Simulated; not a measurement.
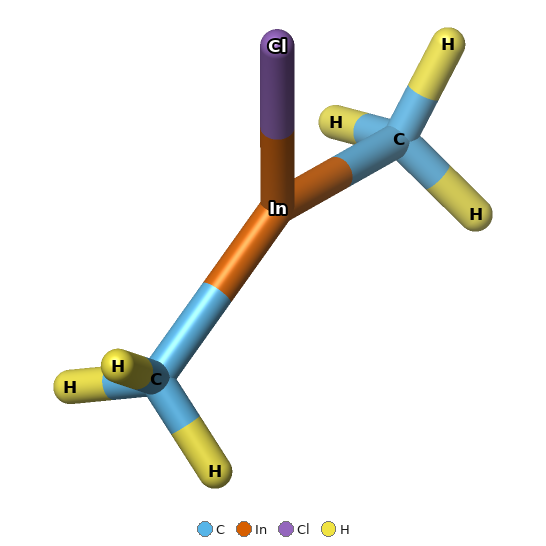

The picture shows the input geometry.

Input:

```yaml
crystal:
  periodic: [false, false, false]
  atoms:
    - {symbol: C, position_ang: [-0.496116, 1.715753, -0.934687]}
    - {symbol: In, position_ang: [-0.270130, -0.281796, -0.211027]}
    - {symbol: C, position_ang: [0.893939, -1.340374, 1.234420]}
    - {symbol: Cl, position_ang: [-1.735591, -1.756147, -1.349393]}
    - {symbol: H, position_ang: [-1.314279, 1.741354, -1.652942]}
    - {symbol: H, position_ang: [-0.709156, 2.398551, -0.110982]}
    - {symbol: H, position_ang: [0.424059, 2.042616, -1.421903]}
    - {symbol: H, position_ang: [0.577619, -2.382317, 1.249031]}
    - {symbol: H, position_ang: [1.952652, -1.285853, 0.975632]}
    - {symbol: H, position_ang: [0.760204, -0.902887, 2.224850]}
basis:
  gaussian: {orbitals: def2-SVP}
hamiltonian: {xc: {name: revPBE}, dispersion: d3bj}
md: {timestep: 1 fs, n_steps: 50, ensemble: nvt_langevin, temperature: 700, initial_velocities: maxwell_boltzmann, friction: 0.01, seed: 438}
```

Command:

```sh
dft run in.yaml --threads 4 --pin off --events-out ev --progress --plain --max-ram 10444MiB
```

Result (its end):

```
mean field -19861.82432179 eV, -729.9085809976 hartree, gradient 9.5e-6 eV, S^2 0.000000; 1 other end points of the search recorded, 0 dependent functions left out
the calculation of the forces begins
reference -19861.82437955 eV, -729.9085831203 hartree; 28, 28 occupied and 74, 74 virtual orbitals, 1175 factors
md step    50: t =    50.00 fs  T =   345.7 K  F+E_penalty+E_count = -19862.24198674 eV  E_kin = 0.446909 eV  (28 SCF iters, 3 dispersion substeps)
Total energy: -19862.24204450 eV, -729.9239320242 hartree
Atom 0 at    -0.682484     1.775332    -0.944726 Å, force    -2.573619     0.998764    -0.706044 eV/Å
Atom 1 at    -0.191148    -0.353898    -0.232319 Å, force    -0.607721     1.311813    -0.218864 eV/Å
Atom 2 at     0.815593    -1.198067     1.490177 Å, force     2.744924     1.017549    -0.052458 eV/Å
Atom 3 at    -1.732165    -1.751631    -1.436658 Å, force     0.078922    -0.147014    -0.020580 eV/Å
Atom 4 at    -1.390965     1.774716    -1.892128 Å, force     0.780331    -0.804770     1.483669 eV/Å
Atom 5 at    -1.387307     2.291197    -0.132542 Å, force     1.359214    -0.969279    -1.090829 eV/Å
Atom 6 at    -0.015291     2.576982    -1.339536 Å, force     0.735705    -0.388197     0.745532 eV/Å
Atom 7 at     1.122201    -2.258467     1.356081 Å, force     0.084916     0.223467    -0.189656 eV/Å
Atom 8 at     1.764133    -0.516064     1.734452 Å, force    -1.334966    -1.330496    -0.787454 eV/Å
Atom 9 at     0.315176    -1.137685     2.438045 Å, force    -1.267706     0.088164     0.836684 eV/Å
Dipole moment:     0.484175     0.292834     0.385548 e Å
```

The calculation finished and met its thresholds.

Time and hardware: the run behind this (10 atoms in its input) needed 50 s on 4 threads of Arm Neoverse V1. The host was shared, and the program was a development build.
